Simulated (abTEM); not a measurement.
# RhB: tilting the beam through the 100 reflection

RhB in the hexagonal space group P6₃/mmc, a = 3.391 Å and c = 4.138 Å. A beam of 300 keV electrons is tilted in steps through the Bragg condition of 100 (1.0 on the axis, a tilt of 3.35 mrad), in a multislice simulation (abTEM) with the atoms at rest. It is also turned 37 mrad off the zone axis [001], so that at the Bragg condition 69 % or more of the intensity stays in the row of reflections through the direct beam and 100.

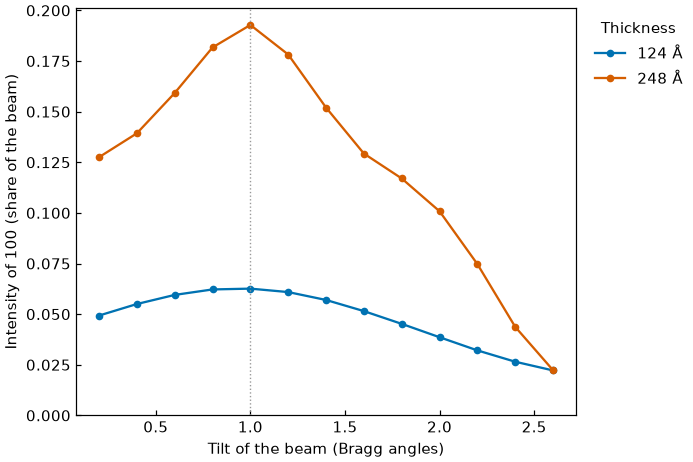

Behind 124 Å the curve is a single broad hump of 6.3 %. Behind 248 Å the highest value shown is 19 %, at the Bragg condition. The structure is taken as given: this run doesn't tell whether it is the form that the compound takes at room conditions.

The run (abTEM, rocking curves, BRh) took 55 s on 1 thread of Arm Neoverse N1, shared host.
